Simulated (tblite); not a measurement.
**CH4AlFO (SMILES [OH][AlH][CH2]F) at GFN2-xTB**

What is the vertical singlet–triplet gap of CH4AlFO at GFN2-xTB? 

Program for the calculation: tblite 0.8.0.

31 further runs of the same task are left out: 31 set aside as unsound or not needed.

## Step 1: The molecule

CH4AlFO: 8 atoms, total charge 0, spin state singlet. As SMILES, `[OH][AlH][CH2]F`. Geometry: a GFN2-xTB relaxation, a rough one for these elements and not checked as a minimum. This is one conformer, not always the lowest.

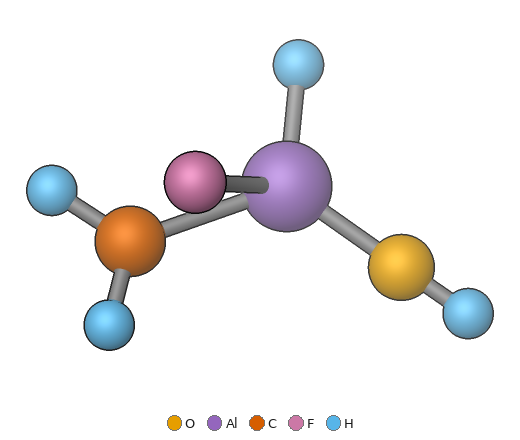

Viewed from a chosen angle; oxygen amber, aluminium purple, carbon orange, fluorine pink, hydrogen blue.

## Step 2: Energy and gradient at GFN2-xTB

Contents of job.py:

```python
import json
import numpy as np
from ase import Atoms
from ase.units import Bohr
from tblite.ase import TBLite
from ase.units import Hartree
from ase.units import Debye

atoms = Atoms(["O", "Al", "C", "F", "H", "H", "H", "H"], positions=Bohr * np.array([
    [-2.390504, 2.074522, -1.871452],
    [-0.444275, 1.324074, 0.412697],
    [0.842478, -2.177153, 0.936529],
    [2.504435, -0.538062, -0.684837],
    [-3.493026, 2.520573, -3.206960],
    [0.417573, 3.353754, 2.216460],
    [0.465629, -3.809234, -0.269607],
    [2.097690, -2.748455, 2.467151],
]))
start = atoms.get_positions()

atoms.calc = TBLite(method="GFN2-xTB", accuracy=0.1, spin_polarization=1.0)
print(f"Potential energy: {atoms.get_potential_energy() / Hartree:.6f} Eh")
print(f"Dipole: {np.linalg.norm(atoms.get_dipole_moment()) / Debye:.4f} D")
print("Charges:", np.round(atoms.get_charges(), 4))
print("Forces (eV/angstrom):")
for a, F in zip(atoms, atoms.get_forces()):
    print(f"{a.symbol:<2} {F[0]:11.6f} {F[1]:11.6f} {F[2]:11.6f}")
json.dump(dict(energy=atoms.get_potential_energy(), forces=atoms.get_forces().tolist(), dipole=atoms.get_dipole_moment().tolist(), charges=atoms.get_charges().tolist(),
               symbols=atoms.get_chemical_symbols(), start=start.tolist(), final=atoms.positions.tolist()), open("results.json", "w"))
```

Started as:

```sh
$ python job.py
```

The log of the run:

```text
------------------------------------------------------------
  cycle        total energy    energy error   density error
------------------------------------------------------------
      1     -13.94759248009  -1.4040406E+01   3.4267009E-01
      2     -14.08232830580  -1.3473583E-01   2.3291583E-01
      3     -14.10137421170  -1.9045906E-02   7.2956587E-02
      4     -14.10236289886  -9.8868717E-04   2.2923305E-02
      5     -14.10289615175  -5.3325288E-04   7.6544603E-03
      6     -14.10302067988  -1.2452813E-04   5.2211707E-03
      7     -14.10304887246  -2.8192583E-05   2.2142063E-03
      8     -14.10305052277  -1.6503045E-06   1.0917177E-03
      9     -14.10305237530  -1.8525310E-06   2.6893599E-04
     10     -14.10305254716  -1.7186173E-07   1.9745679E-04
     11     -14.10305278332  -2.3615970E-07   2.9047269E-05
     12     -14.10305278557  -2.2510083E-09   7.0829468E-06
     13     -14.10305278540   1.6678214E-10   4.8223238E-06
     14     -14.10305278559  -1.8588686E-10   2.8802688E-07
------------------------------------------------------------

 total:                                   0.006 sec
Potential energy: -14.103053 Eh
Dipole: 1.4204 D
Charges: [-0.4532  0.3724 -0.0562 -0.1969  0.3114 -0.106   0.0697  0.0587]
Forces (eV/angstrom):
O    -0.008440    0.001280   -0.000285
Al    0.008331   -0.006946    0.002428
C    -0.000175    0.025728   -0.015242
F    -0.011738   -0.006171    0.005832
H     0.005759   -0.002065   -0.002522
H     0.001659   -0.003759    0.003874
H    -0.001331   -0.008630   -0.001907
H     0.005936    0.000564    0.007822
```

It took 0.19 s on 1 thread of Intel Xeon at 2.70GHz, shared host.

## Step 3: The triplet, same level

Contents of molecule.xyz:

```xyz
8

O     -1.265000     1.097790    -0.990330
Al    -0.235100     0.700670     0.218390
C      0.445820    -1.152100     0.495590
F      1.325290    -0.284730    -0.362400
H     -1.848430     1.333830    -1.697050
H      0.220970     1.774730     1.172900
H      0.246400    -2.015760    -0.142670
H      1.110050    -1.454420     1.305560
```

Contents of job.py:

```python
import json
import numpy as np
from tblite.interface import Calculator
from tblite.interface import symbols_to_numbers

symbols = list(map(str, np.loadtxt("molecule.xyz", skiprows=2, usecols=0, dtype=str, ndmin=1)))
numbers = np.array(symbols_to_numbers(symbols))
positions = np.loadtxt("molecule.xyz", skiprows=2, usecols=(1, 2, 3), ndmin=2) / 0.5291772

calc = Calculator("GFN2-xTB", numbers, positions, charge=0, uhf=2)
calc.set("accuracy", 0.1)
calc.add("spin-polarization", 1.0)
res = calc.singlepoint()

print(f"E(total): {res.get('energy') * 2625.4996:.8f} kJ/mol")
eps = np.atleast_2d(res.get("orbital-energies")) * 27.211386
occ = np.atleast_2d(res.get("orbital-occupations"))
filled = occ.sum(axis=0) if eps.shape[0] == 1 else occ[0]
homo = np.nonzero(filled > 0.5)[0].max()
print("  MO   occupation   energy/eV")
for i in range(max(0, homo - 4), min(eps.shape[1], homo + 5)):
    print(f"{i + 1:4d} {filled[i]:10.4f} {eps[0, i]:12.4f}")
mu = res.get("dipole") * 2.541746
print(f"dipole: {np.linalg.norm(mu):.4f} D, components " + " ".join(f"{c:.4f}" for c in mu))
q = res.get("charges")
g = res.get("gradient")
print("atom     charge      dE/dx        dE/dy        dE/dz   (Eh/bohr)")
for i, s in enumerate(symbols):
    print(f"{s:<2}{i + 1:<3} {q[i]:9.4f} {g[i, 0]:12.7f} {g[i, 1]:12.7f} {g[i, 2]:12.7f}")
print(f"gradient norm {np.linalg.norm(g):.6f} Eh/bohr")
out = {k: np.asarray(res.get(k)).tolist() for k in ("energy", "gradient", "charges", "dipole", "orbital-energies", "orbital-occupations")}
out.update(symbols=symbols, positions=(positions * 0.529177210903).tolist())
json.dump(out, open("results.json", "w"))
```

Started as:

```sh
$ python job.py
```

The log of the run:

```text
------------------------------------------------------------
  cycle        total energy    energy error   density error
------------------------------------------------------------
      1     -13.65297216280  -1.3745785E+01   5.6672895E-01
      2     -13.37267416857   2.8029799E-01   3.9052612E-01
      3     -13.74610887927  -3.7343471E-01   5.4358613E-01
      4     -13.77485232456  -2.8743445E-02   4.7858344E-01
      5     -13.77944894312  -4.5966186E-03   4.1323897E-01
      6     -13.84673084061  -6.7281897E-02   2.9796852E-01
      7     -13.85710242290  -1.0371582E-02   2.7678716E-01
      8     -13.88325336383  -2.6150941E-02   1.6657451E-01
      9     -13.89728895881  -1.4035595E-02   8.2542367E-02
     10     -13.89224137851   5.0475803E-03   1.2404453E-01
     11     -13.89839520545  -6.1538269E-03   9.1994019E-02
     12     -13.90141007581  -3.0148704E-03   3.2762029E-02
     13     -13.90177487888  -3.6480308E-04   4.8126093E-03
     14     -13.90179760932  -2.2730433E-05   6.2387630E-03
     15     -13.90179606316   1.5461611E-06   3.9118331E-03
     16     -13.90180130611  -5.2429524E-06   1.3868073E-03
     17     -13.90180201789  -7.1178469E-07   6.1919782E-04
     18     -13.90180209137  -7.3474077E-08   9.7424480E-05
     19     -13.90180210127  -9.9014574E-09   5.2083083E-05
     20     -13.90180210257  -1.2966357E-09   6.4083031E-05
     21     -13.90180210312  -5.5643845E-10   1.2884868E-05
     22     -13.90180210321  -8.5135454E-11   6.4166305E-06
     23     -13.90180210330  -9.2867936E-11   6.3069748E-07
------------------------------------------------------------

 total:                                   0.009 sec
E(total): -36499.17586149 kJ/mol
  MO   occupation   energy/eV
   9     1.0000     -12.6971
  10     1.0000     -11.8275
  11     1.0000     -11.7701
  12     1.0000     -11.7002
  13     1.0000      -5.4405
  14     0.0000      -4.2001
  15     0.0000      -3.9522
  16     0.0000      -2.4278
  17     0.0000       0.0667
dipole: 2.1674 D, components 1.1693 -1.5330 0.9901
atom     charge      dE/dx        dE/dy        dE/dz   (Eh/bohr)
O 1     -0.5127    0.0119002   -0.0038890    0.0109720
Al2      0.1764    0.0425434   -0.0229087    0.0150151
C 3      0.0207   -0.0593912    0.0231321    0.0271964
F 4     -0.1480    0.0054619    0.0424149   -0.0198593
H 5      0.2607    0.0024219   -0.0002082    0.0037347
H 6      0.0365   -0.0149833   -0.0290507   -0.0310937
H 7      0.0874    0.0068086   -0.0055314   -0.0026359
H 8      0.0790    0.0052384   -0.0039591   -0.0033293
gradient norm 0.109799 Eh/bohr
```

Wall time 0.19 s (1 thread of Intel Xeon at 2.70GHz, shared host).

## Step 4: Summary of results

Level: GFN2-xTB.

| quantity | value |
| --- | --- |
| singlet: total energy | -14.10305 Eh |
| singlet: dipole moment | 1.42 D |
| singlet: largest force on an atom | 0.030 eV/Å |
| triplet: total energy | -13.90180 Eh |
| triplet: dipole moment | 2.17 D |
| triplet: HOMO energy (as the program lists it) | -5.44 eV |
| triplet: LUMO energy (as the program lists it) | -4.20 eV |
| triplet: largest force on an atom | 3.563 eV/Å |
| vertical energy of the triplet above the singlet | 5.476 eV |

What this shows: At this shape the triplet lies 5.48 eV (528 kJ/mol) above the singlet. Mulliken charges (singlet) run from -0.45 on O1 to +0.37 on Al2. Mulliken charges (triplet) run from -0.51 on O1 to +0.26 on H5.
